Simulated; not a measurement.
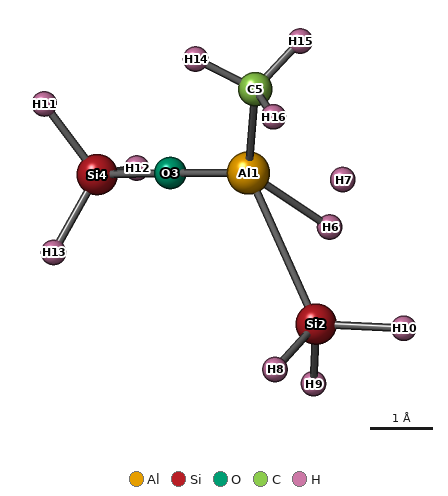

Fig. 1: The structure as given in the input (ball-and-stick view, seen at an oblique angle; atoms are numbered from 1 in the order of the input). Sticks mark near contacts. Bond lengths as drawn: Al–C 1.98 Å, Al–H 1.74 Å, Al–O 1.67 Å, Al–Si 2.71 Å, C–H 1.09 to 1.10 Å, H–Si 1.46 to 1.48 Å and O–Si 1.63 Å.

CH11AlOSi2: geometry relaxation (part 1 of 2)

The run: geometry relaxation of CH11AlOSi2. Method and program: RKS PBE0-D4/def2-SVP.

The input holds or restrains some coordinates. It belongs to a series of runs on one base structure; here: pulled along the bonds that form and break, towards end B. Figures and captions count atoms from 1; the log counts them from 0 in places.

Input
```yaml
crystal:
  periodic: [false, false, false]
  atoms:
    - { symbol: Al, position_ang: [-0.0741, 0.2479, 0.4803] }
    - { symbol: Si, position_ang: [1.3852, -2.0341, 0.5043] }
    - { symbol: O, position_ang: [-0.5819, 0.6519, -1.0634] }
    - { symbol: Si, position_ang: [-1.0032, 1.0482, -2.5895] }
    - { symbol: C, position_ang: [-1.0704, 0.8712, 2.0728] }
    - { symbol: H, position_ang: [1.6144, -0.1718, 0.3936] }
    - { symbol: H, position_ang: [1.8551, 0.7796, 0.3377] }
    - { symbol: H, position_ang: [0.5009, -3.2019, 0.7104] }
    - { symbol: H, position_ang: [2.1722, -2.4307, -0.6838] }
    - { symbol: H, position_ang: [2.3754, -2.1997, 1.5979] }
    - { symbol: H, position_ang: [-2.1724, 1.923, -2.4865] }
    - { symbol: H, position_ang: [0.1429, 1.7374, -3.1806] }
    - { symbol: H, position_ang: [-1.3176, -0.2036, -3.2769] }
    - { symbol: H, position_ang: [-2.0767, 1.2042, 1.7921] }
    - { symbol: H, position_ang: [-0.5795, 1.7062, 2.5799] }
    - { symbol: H, position_ang: [-1.1703, 0.0724, 2.8117] }
basis:
  gaussian: { orbitals: def2-SVP }
hamiltonian:
  xc: pbe0
  dispersion: d4
relax:
  f_tol: 0.15
  max_steps: 25
  restrain:
    - { distance: [0, 6], at: 1.52, k: 30.0 }
    - { distance: [5, 1], at: 1.42, k: 30.0 }
    - { distance: [0, 1], at: 3.62, k: 30.0 }
    - { distance: [5, 6], at: 1.92, k: 30.0 }
```

Run on 4 threads of Arm Neoverse N1, 16 GiB of memory available, shared host.

Launch command:
```bash
dft run input.yaml --threads 4 --pin off --max-ram 5120MiB --backend cpu --events-out ev --progress --plain --runs-dir out
```

Log
```
The last accepted step is kept in [file] (removed where the run ends without a failure and the disk answers)
Engine: dft, aarch64-unknown-linux-gnu
Functional definition: PBE0
  parameter a = 0.25
  parameter kappa = 0.804
  parameter beta = 0.06672455060314922
  exchange = (1 - a)*pbe_x(kappa = kappa, mu = beta*pi^2/3) + a*exact_x
  correlation = pbe_c(beta = beta)
1417 factors; integrals over basis functions are off by at most 4.1e-4 eV
mean field evaluation 1: about -25583.9948 eV, gradient 6.5e1 eV
mean field evaluation 2: about -25570.8945 eV, gradient 1.0e2 eV
mean field evaluation 4: about -25592.6946 eV, gradient 5.1e0 eV
mean field evaluation 8: about -25592.7672 eV, gradient 1.9e-2 eV
mean field -25592.76718822 eV, -940.5168467663 hartree, gradient 1.0e-5 eV, S^2 0.000000; 0 other end points of the search recorded, 0 dependent functions left out
the calculation of the forces begins
reference -25592.76722700 eV, -940.5168481917 hartree; 33, 33 occupied and 104, 104 virtual orbitals, 1417 factors
relax step   1: F+E_penalty+E_count = -25593.06887111 eV  Δ(F+E_penalty+E_count) = +0.000e0 eV  max|allowed force component| = 1.748e0 eV/Å  E_restraint = 32.33903967 eV  max|allowed force component, restraints' pulls added| = 3.912e1 eV/Å  Δτ_max = 0.0000 Å  (25 SCF iters, accepted)
  distance Al 0 - H 6 = 2.0062 Å
  distance H 5 - Si 1 = 1.8796 Å
  distance Al 0 - Si 1 = 2.7088 Å
  distance H 5 - H 6 = 0.9830 Å
these checks for a lower state are left out or cut short: starts, cluster_reference, orbital_swaps, neighbouring_geometries, increment
1417 factors; integrals over basis functions are off by at most 4.8e-4 eV
mean field evaluation 16: about -25591.7706 eV, gradient 1.1e1 eV
mean field -25592.48268651 eV, -940.5063915215 hartree, gradient 5.8e-6 eV, S^2 0.000000; 0 other end points of the search recorded, 0 dependent functions left out
[... from here on the field's lines of each further geometry are left out, up to the last ...]
relax step   2: F+E_penalty+E_count = -25592.77595651 eV  Δ(F+E_penalty+E_count) = +2.929e-1 eV  max|allowed force component| = 2.123e0 eV/Å  E_restraint = 17.72885748 eV  max|allowed force component, restraints' pulls added| = 2.858e1 eV/Å  Δτ_max = 0.1949 Å  (33 SCF iters, accepted)
relax step   3: F+E_penalty+E_count = -25593.16079628 eV  Δ(F+E_penalty+E_count) = -3.848e-1 eV  max|allowed force component| = 2.731e0 eV/Å  E_restraint = 7.13457950 eV  max|allowed force component, restraints' pulls added| = 1.732e1 eV/Å  Δτ_max = 0.1949 Å  (32 SCF iters, accepted)
relax step   4: F+E_penalty+E_count = -25593.68354830 eV  Δ(F+E_penalty+E_count) = -5.228e-1 eV  max|allowed force component| = 1.542e0 eV/Å  E_restraint = 1.32319024 eV  max|allowed force component, restraints' pulls added| = 7.153e0 eV/Å  Δτ_max = 0.1950 Å  (27 SCF iters, accepted)
relax step   5: F+E_penalty+E_count = -25594.18927480 eV  Δ(F+E_penalty+E_count) = -5.057e-1 eV  max|allowed force component| = 8.793e-1 eV/Å  E_restraint = 0.07827016 eV  max|allowed force component, restraints' pulls added| = 7.981e-1 eV/Å  Δτ_max = 0.1947 Å  (27 SCF iters, accepted)
relax step   6: F+E_penalty+E_count = -25594.32867782 eV  Δ(F+E_penalty+E_count) = -1.394e-1 eV  max|allowed force component| = 7.351e-1 eV/Å  E_restraint = 0.04382247 eV  max|allowed force component, restraints' pulls added| = 6.237e-1 eV/Å  Δτ_max = 0.2000 Å  (26 SCF iters, accepted)
relax step   7: F+E_penalty+E_count = -25594.37800486 eV  Δ(F+E_penalty+E_count) = -4.933e-2 eV  max|allowed force component| = 7.628e-1 eV/Å  E_restraint = 0.05147849 eV  max|allowed force component, restraints' pulls added| = 3.408e-1 eV/Å  Δτ_max = 0.2000 Å  (27 SCF iters, accepted)
relax step   8: F+E_penalty+E_count = -25594.36150420 eV  Δ(F+E_penalty+E_count) = +1.650e-2 eV  max|allowed force component| = 1.108e0 eV/Å  E_restraint = 0.02753069 eV  max|allowed force component, restraints' pulls added| = 8.909e-1 eV/Å  Δτ_max = 0.2000 Å  (25 SCF iters, accepted)
relax step   9: F+E_penalty+E_count = -25594.38820746 eV  Δ(F+E_penalty+E_count) = -2.670e-2 eV  max|allowed force component| = 9.940e-1 eV/Å  E_restraint = 0.03087349 eV  max|allowed force component, restraints' pulls added| = 2.210e-1 eV/Å  Δτ_max = 0.1917 Å  (27 SCF iters, accepted)
the calculation of the forces begins
reference -25594.12499511 eV, -940.5667452493 hartree; 33, 33 occupied and 104, 104 virtual orbitals, 1417 factors
relax step  10: F+E_penalty+E_count = -25594.39465090 eV  Δ(F+E_penalty+E_count) = -6.443e-3 eV  max|allowed force component| = 1.008e0 eV/Å  E_restraint = 0.03040272 eV  max|allowed force component, restraints' pulls added| = 3.025e-2 eV/Å  Δτ_max = 0.0628 Å  (26 SCF iters, accepted)
  distance Al 0 - H 6 = 1.5391 Å
  distance H 5 - Si 1 = 1.4564 Å
  distance Al 0 - Si 1 = 3.6167 Å
  distance H 5 - H 6 = 1.9381 Å
1417 factors; integrals over basis functions are off by at most 7.6e-4 eV
mean field evaluation 96: about -25594.1250 eV, gradient 2.1e-5 eV
```

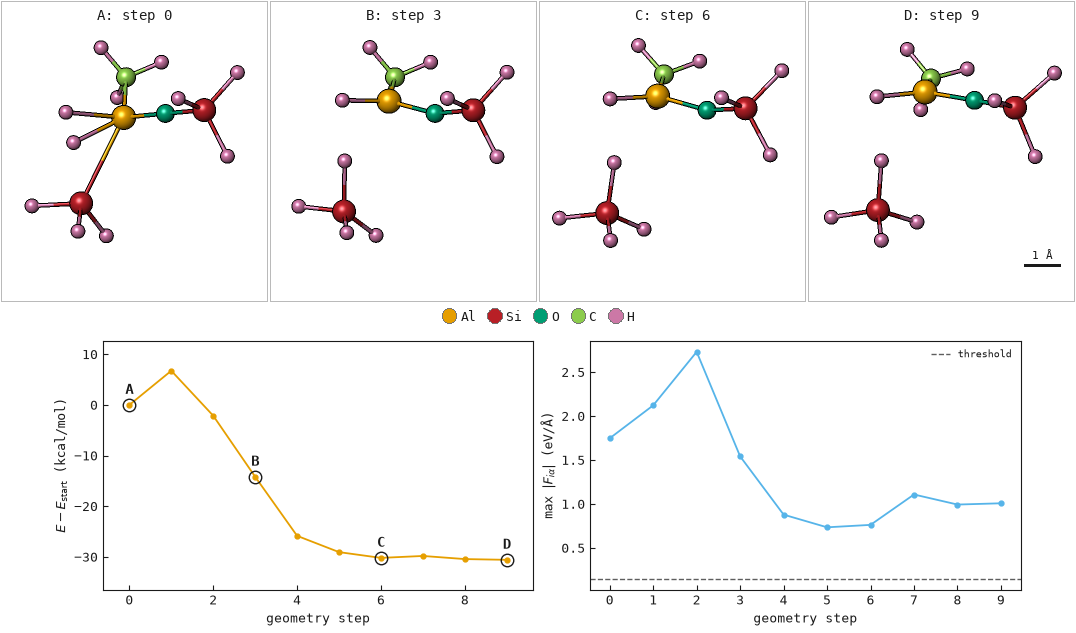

Fig. 2: Frames of the restrained relaxation (ball-and-stick view, seen at a tilt) above the curves, on which the letters mark them (the first geometry is step 0 here and step 1 in the log).

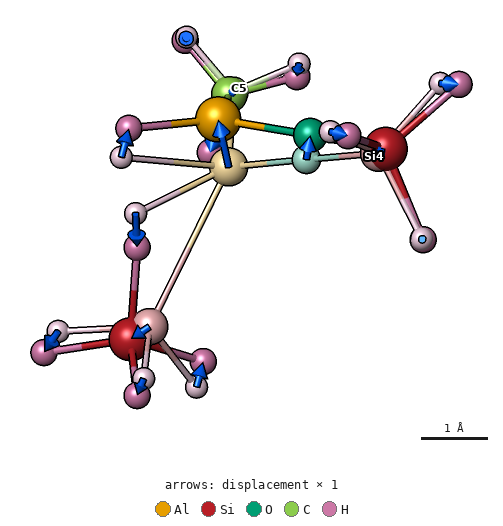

Fig. 3: Start (faint) and end (solid) with the displacements as blue arrows, at true length (ball-and-stick view, seen at a tilt). The two geometries are laid on each other by the best rigid fit. The atom that moves furthest after the best rigid fit is Al1 (0.81 Å). Largest moves by element: Al 0.81 Å, H 0.63 Å, O 0.39 Å, Si 0.35 Å, C 0.09 Å. Distances before and after: Al1–Si2 2.709 → 3.617 Å, Al1–H6 1.742 → 2.303 Å, Al1–H7 2.006 → 1.539 Å, Si2–H6 1.880 → 1.456 Å. New bonds form: Al1–H7 (2.01 → 1.54 Å), Si2–H6 (1.88 → 1.46 Å). Bonds break: Al1–H6 (1.74 → 2.30 Å). Among the angles that change: O3–Al1–H7 99.3° → 117.1°, Al1–O3–Si4 177.3° → 168.8°, H8–Si2–H10 102.0° → 109.6°. Over 9 geometry steps the energy falls by 30.6 kcal/mol. The largest force component goes from 1.7 to 1 eV/Å. (Atoms are counted from 1 in the order of the input.)

```
mean field -25594.12495527 eV, -940.5667437853 hartree, gradient 7.1e-6 eV, S^2 0.000000; 1 other end points of the search recorded, 0 dependent functions left out
the calculation of the forces begins
reference -25594.12499511 eV, -940.5667452493 hartree; 33, 33 occupied and 104, 104 virtual orbitals, 1417 factors
Total energy: -25594.39469074 eV, -940.5766563809 hartree
Atom 0 at     0.092124     1.040296     0.447914 Å, force    -0.504237    -0.136106     0.013623 eV/Å
Atom 1 at     1.660989    -2.213591     0.624988 Å, force     0.061226    -1.008425     0.031939 eV/Å
Atom 2 at    -0.654927     1.033445    -1.087100 Å, force    -0.013602     0.003457    -0.024363 eV/Å
Atom 3 at    -1.087099     1.126867    -2.669886 Å, force    -0.005419    -0.023748    -0.012371 eV/Å
Atom 4 at    -0.991763     0.844766     2.051607 Å, force    -0.025860     0.011526     0.028810 eV/Å
Atom 5 at     1.516691    -0.765527     0.567039 Å, force    -0.141781     0.565667    -0.030940 eV/Å
Atom 6 at     1.625634     1.167508     0.479565 Å, force     0.619742     0.579314    -0.011364 eV/Å
Atom 7 at     0.323125    -2.854397     0.801667 Å, force     0.007932     0.010323    -0.003255 eV/Å
Atom 8 at     2.280835    -2.682921    -0.648128 Å, force    -0.000101    -0.005955     0.007859 eV/Å
Atom 9 at     2.536484    -2.552055     1.784759 Å, force    -0.000849    -0.001950    -0.000856 eV/Å
Atom 10 at    -2.314613     1.965678    -2.824482 Å, force    -0.006968     0.010551    -0.000604 eV/Å
Atom 11 at     0.005845     1.734885    -3.491293 Å, force     0.002815     0.007597    -0.003328 eV/Å
Atom 12 at    -1.376635    -0.237432    -3.211409 Å, force     0.003267    -0.000518     0.011100 eV/Å
Atom 13 at    -2.067329     0.981649     1.858269 Å, force     0.011783     0.000814    -0.009775 eV/Å
Atom 14 at    -0.686579     1.570616     2.824836 Å, force    -0.013748    -0.030253    -0.002850 eV/Å
Atom 15 at    -0.862782    -0.159586     2.491654 Å, force     0.005799     0.017705     0.006376 eV/Å
Dipole moment:     0.046013    -0.086254     0.204614 e Å
```

Trajectory as extended XYZ (Å, eV, eV/Å), 10 frames, from step=1 to step=10
```
16
Properties=species:S:1:pos:R:3:forces:R:3 step=1 energy=-25593.06887
Al   -0.0741    0.2479    0.4803    0.3333  -0.6845   0.6117
Si    1.3852   -2.0341    0.5043   -0.8274  -0.6258   0.2568
O    -0.5819    0.6519   -1.0634    0.0142  -0.0529   0.1122
Si   -1.0032    1.0482   -2.5895    0.1420  -0.1760   0.6301
C    -1.0704    0.8712    2.0728    0.5832  -0.2642  -0.2720
H     1.6144   -0.1718    0.3936    0.7411   1.7479  -0.0645
H     1.8551    0.7796    0.3377   -0.5206  -0.5640   0.1937
H     0.5009   -3.2019    0.7104   -0.4482  -0.3095   0.0613
H     2.1722   -2.4307   -0.6838    0.1257   0.2694  -0.5239
H     2.3754   -2.1997    1.5979    0.1832   0.3158   0.3759
H    -2.1724    1.9230   -2.4865   -0.4926   0.3858  -0.2783
H     0.1429    1.7374   -3.1806    0.3401   0.3312  -0.5425
H    -1.3176   -0.2036   -3.2769   -0.1927  -0.3660  -0.5849
H    -2.0767    1.2042    1.7921   -0.0931  -0.0112  -0.2223
H    -0.5795    1.7062    2.5799    0.1692   0.2375   0.0682
H    -1.1703    0.0724    2.8117   -0.0574  -0.2334   0.1785
```

Cost: the PBE0-D4/def2-SVP relaxation behind this (16 atoms in its input) took 47 s (wall time) on 4 threads of Arm Neoverse N1. The machine was shared, and the program was a development build.
